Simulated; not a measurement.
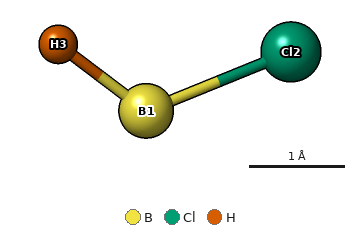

Fig. 1: The input geometry (ball-and-stick view, seen at a tilt; atoms are numbered from 1 in the order of the input). Bond lengths as drawn: B–Cl 1.72 Å and B–H 1.21 Å.

Single-point calculation, with input and output: BHCl

The run: single-point calculation of BHCl, multiplicity 2. Method and program: PBE/def2-TZVPP, UKS.

The geometry was optimised with wB97X-V/def2-SVP.

Output
```
Functional definition: PBE
  name "PBE"
  parameter kappa = 0.804
  parameter beta = 0.06672455060314922
  exchange = pbe_x(kappa = kappa, mu = beta*pi^2/3)
  correlation = pbe_c(beta = beta)
522 factors; their error is unknown
mean field evaluation 1: about -13206.1005 eV, gradient 1.7e1 eV
mean field evaluation 2: about -13203.8940 eV, gradient 2.6e1 eV
mean field evaluation 4: about -13207.9338 eV, gradient 9.4e-1 eV
mean field evaluation 8: about -13207.9260 eV, gradient 2.7e-2 eV
mean field evaluation 16: about -13207.9260 eV, gradient 5.7e-6 eV
mean field -13207.92599474 eV, -485.3823276531 hartree, gradient 5.7e-6 eV, S^2 0.752534; 0 other end points of the search recorded, 0 dependent functions left out
reference -13207.92602887 eV, -485.3823289072 hartree; 12, 11 occupied and 75, 76 virtual orbitals, 522 factors
Total energy: -13207.92602887 eV, -485.3823289072 hartree
```

This output came from the following input.

Input
```yaml
crystal:
  periodic: [false, false, false]
  atoms:
    - symbol: B
      position_ang: [-0.079850, 0.031290, -0.075171]
    - symbol: Cl
      position_ang: [1.365672, -0.417686, 0.743446]
    - symbol: H
      position_ang: [-0.124122, 0.885596, -0.928975]
basis:
  gaussian:
    orbitals: def2-TZVPP
magnetization:
  spin_polarized: true
  initial_magnetization: 1
hamiltonian:
  xc: {name: PBE}
```

Launched with:
```bash
dft run run.yaml --threads 1 --pin off --max-ram 3480MiB --events-out events.jsonl --progress --plain --runs-dir runs
```

Key numbers

- outcome: converged
- total energy: −485.382329 hartree
- basis functions: 87
- ⟨S²⟩: 0.753
- SCF solution under orbital rotations: stable
- hardware: 1 thread of Arm Neoverse V1, 24 GiB of memory available, shared host
- wall time: 1.4 s
- peak memory: 0.12 GiB
